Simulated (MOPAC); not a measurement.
**CH$_{3}$AlBrCl$_{2}$ (charge −1): property calculation**

The run: property calculation of CH$_{3}$AlBrCl$_{2}$, charge −1. Method and program: PM7-HH, closed shell, dispersion built in, COSMO solvent toluene (MOPAC 23.2.5).

Some settings of this run were made unusual or wrong on purpose. The geometry comes from this level: GFN2-xTB.

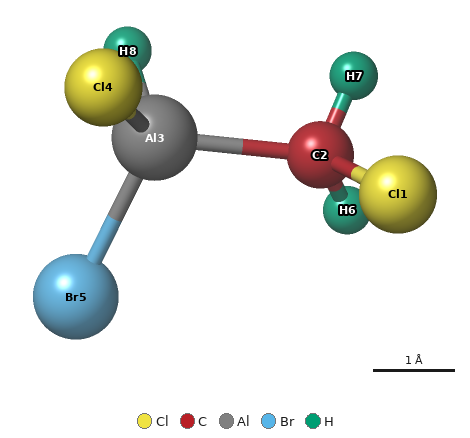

*The structure as given in the input (ball-and-stick view, seen at a tilt; atoms are numbered from 1 in the order of the input). Sticks mark near contacts.*

Input file (calc.mop):
```
CHARGE=-1 PL SCFCRT=10 1SCF ITRY=86 EPS=2.37 PM7-HH THREADS=1 AUX(PRECISION=6)
CH3AlBrCl2
Cl[CH2][AlH-]([Cl])[Br]
Cl     2.415880 1     0.508610 1    -0.008100 1
C      0.829350 1    -0.019410 1     0.670360 1
Al    -0.842090 1    -0.108460 1    -0.548610 1
Cl    -0.404210 1    -0.575490 1    -2.521390 1
Br    -2.008570 1     1.868320 1    -0.314720 1
H      0.705970 1     0.595940 1     1.571240 1
H      1.022190 1    -1.036310 1     1.041600 1
H     -1.718520 1    -1.233200 1     0.109610 1
```

Machine: 1 thread of Arm Neoverse N1, 90 GiB of memory available, shared host.

Launched with:
```bash
mopac calc.mop
```

The program's output:
```
MOPAC v23.2.5
PM7-HH CALCULATION RESULTS

 *  PM7        - The PM7 Hamiltonian to be used
 *
 *
 *
 *                 CHARGE ON SYSTEM = -1
 *
 *
 *
 *  EPS=2.37   - USE COSMO IMPLICIT SOLVATION MODEL
 *  1SCF       - DO 1 SCF AND THEN STOP
 *  THREADS=1  - MULTI-THREADING NOT USED
 *  SCFCRT     - DEFAULT SCF CRITERION REPLACED BY    10.0
 *  ITRY=      - DO A MAXIMUM OF    86 ITERATIONS FOR SCF
 *  AUX        - OUTPUT AUXILIARY INFORMATION
 *  PL         - MONITOR CONVERGENCE IN DENSITY MATRIX
CHARGE=-1 PL SCFCRT=10 1SCF ITRY=86 EPS=2.37 PM7-HH THREADS=1 AUX(PRECISION=6)
 CH3AlBrCl2
 Cl[CH2][AlH-]([Cl])[Br]
   ATOM   CHEMICAL          X               Y               Z
  NUMBER   SYMBOL      (ANGSTROMS)     (ANGSTROMS)     (ANGSTROMS)

     1      Cl          2.41588000  *   0.50861000  *  -0.00810000  *
     2       C          0.82935000  *  -0.01941000  *   0.67036000  *
     3      Al         -0.84209000  *  -0.10846000  *  -0.54861000  *
     4      Cl         -0.40421000  *  -0.57549000  *  -2.52139000  *
     5      Br         -2.00857000  *   1.86832000  *  -0.31472000  *
     6       H          0.70597000  *   0.59594000  *   1.57124000  *
     7       H          1.02219000  *  -1.03631000  *   1.04160000  *
     8       H         -1.71852000  *  -1.23320000  *   0.10961000  *

          CARTESIAN COORDINATES

    NO.       ATOM           X           Y           Z

     1        Cl          2.4159      0.5086     -0.0081
     2         C          0.8294     -0.0194      0.6704
     3        Al         -0.8421     -0.1085     -0.5486
     4        Cl         -0.4042     -0.5755     -2.5214
     5        Br         -2.0086      1.8683     -0.3147
     6         H          0.7060      0.5959      1.5712
     7         H          1.0222     -1.0363      1.0416
     8         H         -1.7185     -1.2332      0.1096

           Empirical Formula: C H3 Cl2 Al Br  =     8 atoms

      MOLECULAR POINT GROUP   :   C1

      RHF CALCULATION, NO. OF DOUBLY OCCUPIED LEVELS = 16

  SCF CRITERION =     10.00
 ITERATION   1 PLS= 0.100E+01 0.000E+00 ENERGY     3702.296658 DELTAE 3602.2966583
 ITERATION   2 PLS= 0.110E+01 0.000E+00 ENERGY      156.273090 DELTAE-3546.0235684
 ITERATION   3 PLS= 0.350E+00 0.000E+00 ENERGY      -24.139229 DELTAE -180.4123184
 ITERATION   4 PLS= 0.152E+00 0.000E+00 ENERGY     -119.152648 DELTAE  -95.0134191
 ITERATION   5 PLS= 0.687E-01 0.000E+00 ENERGY     -101.337700 DELTAE   17.8149480
 ITERATION   6 PLS= 0.187E+00 0.000E+00 ENERGY     -100.343396 DELTAE    0.9943041
 ITERATION   7 PLS= 0.199E+00 0.000E+00 ENERGY     -100.684270 DELTAE   -0.3408747
 ITERATION   8 PLS= 0.210E+00 0.000E+00 ENERGY      -98.766141 DELTAE    1.9181291
 ITERATION   9 PLS= 0.151E+00 0.000E+00 ENERGY     -116.992371 DELTAE  -18.2262293
 ITERATION  10 PLS= 0.120E+00 0.000E+00 ENERGY     -118.626188 DELTAE   -1.6338172
 ITERATION  11 PLS= 0.106E+00 0.000E+00 ENERGY     -127.151017 DELTAE   -8.5248289
 ITERATION  12 PLS= 0.577E-01 0.000E+00 ENERGY     -138.980763 DELTAE  -11.8297466
 ITERATION  13 PLS= 0.273E-01 0.000E+00 ENERGY     -143.977521 DELTAE   -4.9967580
 ITERATION  14 PLS= 0.473E-02 0.000E+00 ENERGY     -141.409606 DELTAE    2.5679154
 ITERATION  15 PLS= 0.579E-02 0.000E+00 ENERGY     -141.445440 DELTAE   -0.0358337
 ITERATION   1 PLS= 0.268E-02 0.000E+00 ENERGY     -166.080017 DELTAE -266.0800174
 ITERATION   2 PLS= 0.907E-02 0.000E+00 ENERGY     -166.134515 DELTAE   -0.0544978
 ITERATION   3 PLS= 0.300E-02 0.000E+00 ENERGY     -166.149828 DELTAE   -0.0153130
 ITERATION   4 PLS= 0.289E-02 0.000E+00 ENERGY     -166.162700 DELTAE   -0.0128715

 -------------------------------------------------------------------------------
 CHARGE=-1 PL SCFCRT=10 1SCF ITRY=86 EPS=2.37 PM7-HH THREADS=1 AUX(PRECISION=6)
 CH3AlBrCl2
 Cl[CH2][AlH-]([Cl])[Br]

     1SCF WAS SPECIFIED, SO BFGS WAS NOT USED
     SCF FIELD WAS ACHIEVED

                              PM7-HH CALCULATION

          FINAL HEAT OF FORMATION =       -166.15679 KCAL/MOL =    -695.20001 KJ/MOL
          VAN DER WAALS AREA      =        157.29 SQUARE ANGSTROMS

          DIELECTRIC ENERGY       =         -1.07345 EV
          COSMO AREA              =        157.29 SQUARE ANGSTROMS
          COSMO VOLUME            =        155.63 CUBIC ANGSTROMS

          IONIZATION POTENTIAL    =          7.952346 EV
          HOMO LUMO ENERGIES (EV) =         -7.952  2.849
          NO. OF FILLED LEVELS    =         16
          MOLECULAR WEIGHT        =        192.8262         POINT GROUP:  C1

          MOLECULAR DIMENSIONS (Angstroms)

            Atom       Atom       Distance
           Br     5   Cl     1     4.63881
            H     6   Cl     4     4.28744
            H     8   Cl     1     2.82709

          SCF CALCULATIONS        =          2

          WALL-CLOCK TIME         =      0.031 SECONDS
          COMPUTATION TIME        =      0.027 SECONDS

   ATOM   CHEMICAL          X               Y               Z
  NUMBER   SYMBOL      (ANGSTROMS)     (ANGSTROMS)     (ANGSTROMS)

     1      Cl          2.41588000  *   0.50861000  *  -0.00810000  *
     2       C          0.82935000  *  -0.01941000  *   0.67036000  *
     3      Al         -0.84209000  *  -0.10846000  *  -0.54861000  *
     4      Cl         -0.40421000  *  -0.57549000  *  -2.52139000  *
     5      Br         -2.00857000  *   1.86832000  *  -0.31472000  *
     6       H          0.70597000  *   0.59594000  *   1.57124000  *
     7       H          1.02219000  *  -1.03631000  *   1.04160000  *
     8       H         -1.71852000  *  -1.23320000  *   0.10961000  *

                             CARTESIAN COORDINATES

   1   Cl        2.415880000     0.508610000    -0.008100000
   2    C        0.829350000    -0.019410000     0.670360000
   3   Al       -0.842090000    -0.108460000    -0.548610000
   4   Cl       -0.404210000    -0.575490000    -2.521390000
   5   Br       -2.008570000     1.868320000    -0.314720000
   6    H        0.705970000     0.595940000     1.571240000
   7    H        1.022190000    -1.036310000     1.041600000
   8    H       -1.718520000    -1.233200000     0.109610000

           Empirical Formula: C H3 Cl2 Al Br  =     8 atoms

      MOLECULAR POINT GROUP   :   C1

                  EIGENVALUES
 -25.35009 -24.56367 -23.53271 -20.42096 -12.53492 -11.84345 -11.66656 -11.02107
 -10.55923 -10.10126  -9.77886  -9.17311  -8.90454  -8.52814  -8.33593  -7.95235
   2.84886   3.61998   3.81902   4.65582   6.09809   7.74347   8.65496  21.46768
  21.59598  22.71142  23.08710  23.91438  72.90607  72.95765  73.15769  73.25422
  73.31120  73.83457  73.96178  74.33779  74.39928  74.49366 266.41494 266.43903
 266.47113 266.65392 266.70807

              NET ATOMIC CHARGES AND DIPOLE CONTRIBUTIONS

  ATOM NO.   TYPE          CHARGE      No. of ELECS.   s-Pop       p-Pop       d-Pop
    1         Cl          -0.246512        7.2465     1.98046     5.26128     0.00477
    2          C          -0.450272        4.4503     1.12225     3.32802
    3         Al           0.233972        2.7660     0.33845     1.65942     0.76816
    4         Cl          -0.316494        7.3165     1.96295     5.35167     0.00187
    5         Br          -0.344943        7.3449     1.87845     5.46522     0.00128
    6          H           0.157371        0.8426     0.84263
    7          H           0.161920        0.8381     0.83808
    8          H          -0.195041        1.1950     1.19504
 DIPOLE           X         Y         Z       TOTAL
 POINT-CHG.    -1.258     1.436     1.233     2.273
 HYBRID         1.125     0.586    -0.107     1.273
 SUM           -0.134     2.022     1.126     2.318

          ATOMIC ORBITAL ELECTRON POPULATIONS

     Atom    s        px        py        pz      x^2-y^2     xz        z^2       yz        xy
    1 Cl   1.98046   1.40819   1.93883   1.91426   0.00109   0.00170   0.00044   0.00032   0.00121
    2  C   1.12225   0.99724   1.11253   1.21825
    3 Al   0.33845   0.55218   0.56235   0.54489   0.10837   0.18577   0.14468   0.14949   0.17986
    4 Cl   1.96295   1.85690   1.87189   1.62288   0.00035   0.00042   0.00020   0.00037   0.00052
    5 Br   1.87845   1.85335   1.72931   1.88255   0.00038   0.00016   0.00012   0.00033   0.00028
    6  H   0.84263
    7  H   0.83808
    8  H   1.19504

 *                    *
 * JOB ENDED NORMALLY *
 *                    *

 TOTAL JOB TIME:             0.04 SECONDS

 == MOPAC DONE ==
```

Outcome:

```csv
quantity,value
outcome,converged
heat of formation,−166.16 kcal/mol
basis functions,43
HOMO,−7.95 eV
LUMO,2.85 eV
peak memory,0.11 GiB
```

Diagnosis:

Some settings of this run were drawn to be unusual or wrong. It converged; results that depend on the unusual settings are not reference values. MOPAC's energies along a path are heats of formation.
